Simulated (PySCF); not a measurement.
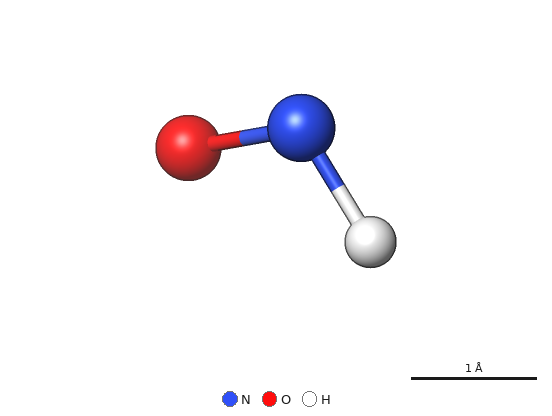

(Drawn from a calculation with PySCF.)

A ball-and-stick model of a molecule. Every bond is drawn as one stick, whatever its order.

**Give the formula.**

HNO, 3 atoms: 1 hydrogen, 1 nitrogen and 1 oxygen.

**Give a SMILES string for it.**

N=O

Cost: the PBE0-D3(BJ)/def2-SVP geometry optimisation behind this (3 atoms in its input) needed 1.9 s of wall time on one thread (processor not recorded).
